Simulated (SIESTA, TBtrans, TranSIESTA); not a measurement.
## Mo chain with one bond drawn out by 1.4 Å: current against bias, fitted and tested on a withheld row

System: Mo chain with one bond drawn out by 1.4 Å, 12 Mo in the cell. Cell as run: a = 9.000, b = 9.000, c = 28.400 Å, angles 90.0, 90.0, 90.0°, 12 atoms.

Method: PBE, numerical atomic orbitals (DZP), PseudoDojo norm-conserving files converted to PSML; open system by non-equilibrium Green functions (SIESTA 5.4.2, TranSIESTA 5.4.2 and TBtrans 5.4.2). The geometry stands as built, unrelaxed; at zero bias the first case bears forces up to 3.5 eV/Å on atoms away from the electrode layers. No spin polarisation was allowed, although thin structures of Mo can carry moments.

Current through one cell, both spins, from the zero-bias transmission.

Results; the value marked ? is withheld:

```tsv
bias (V)	current (μA)
0	0.0
0.25	22.6
0.5	?
0.75	67.7
1	90.0
1.25	112.1
1.5	133.9
```

Fit the rows given and predict the current at bias = 0.5 V.

**Law.** With a transmission fixed at zero bias and a window split evenly, the current is odd in the bias: the first term is the conductance and the next ones follow the change of the transmission across the window. In symbols, I = c1 V + c3 V³ + c5 V⁵, with current in μA.

**Fit.** Least squares on 5 rows gives c1 = 90.529, c3 = -0.49443 and c5 = -0.029924.

```tsv
bias (V)	computed	fit	computed − fit
0.25	22.6	22.62	-0.02
0.75	67.7	67.68	0.02
1	90.0	90.00	0.00
1.25	112.1	112.10	0.00
1.5	133.9	133.90	0.00
```

In this fit the linear term is a conductance of 1.17 G₀ (G₀ = 77.48 μS).

**Prediction.** At bias = 0.5 V the law predicts 45.20 μA. The computed value is 45.2 μA, within one unit of its last digit of the prediction. The row lies between fitted rows, so this is an interpolation. The miss is of the size of the rounding of the printed values.

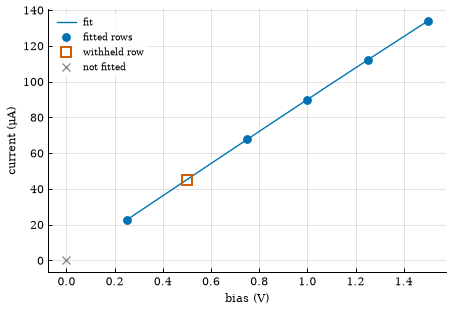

The rows, the fitted law and the withheld row.

Wall times in the study that this comes from, which may hold more runs than are used here (TBtrans, transmission, PBE, Mo, 12 atoms, k-mesh 1×1×2, basis DZP, transverse mesh 1×1): 6 runs, 2.8 to 2.9 s each, on 4 MPI ranks of Arm Neoverse V1, shared host.

Each time is that of one step. Some steps read the files of earlier runs, which need not all be listed here.

[Logs are printed without paths, hosts, clocks, repeated set-up lines and the standing remarks that a program may print on its own settings, such as how far it seeks lower states.]

[Hosts, paths, dates, database ids (printed as entryN), source tags and the programs' standing remarks are cut or masked in the printed files.]
